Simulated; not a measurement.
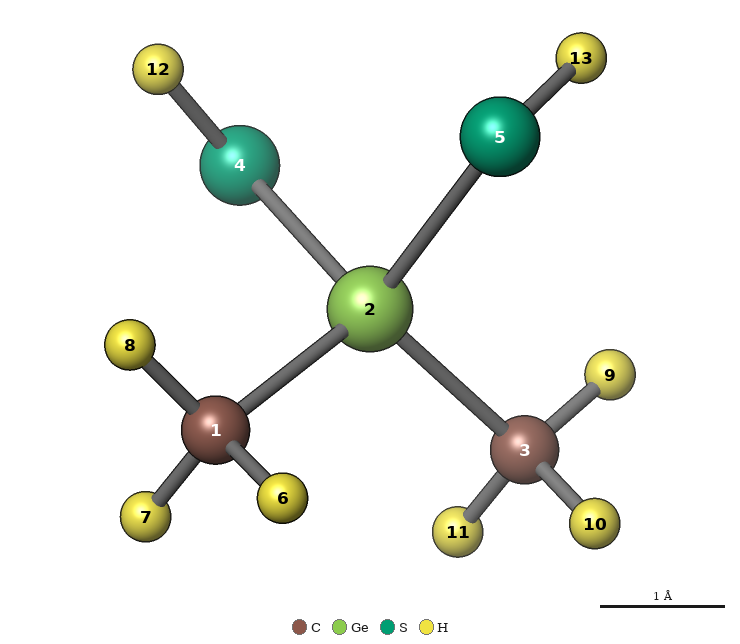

The geometry was computed by an optimisation with PBE0-D4/def2-TZVP. No frequency run is at hand to confirm it as a minimum.

List the bonds and their lengths.

| bond | length (Å) |
| --- | --- |
| C1–Ge2 | 1.946 |
| C1–H6 | 1.091 |
| C1–H7 | 1.091 |
| C1–H8 | 1.090 |
| Ge2–C3 | 1.946 |
| Ge2–S4 | 2.233 |
| Ge2–S5 | 2.233 |
| C3–H9 | 1.090 |
| C3–H10 | 1.091 |
| C3–H11 | 1.091 |
| S4–H12 | 1.343 |
| S5–H13 | 1.343 |

The PBE0-D4/def2-TZVP relaxation behind this (13 atoms in its input) took 21 s of wall time on one NVIDIA H100 GPU, with 2 threads of AMD EPYC 7R13. The host and GPU were shared, and the program was a development build.
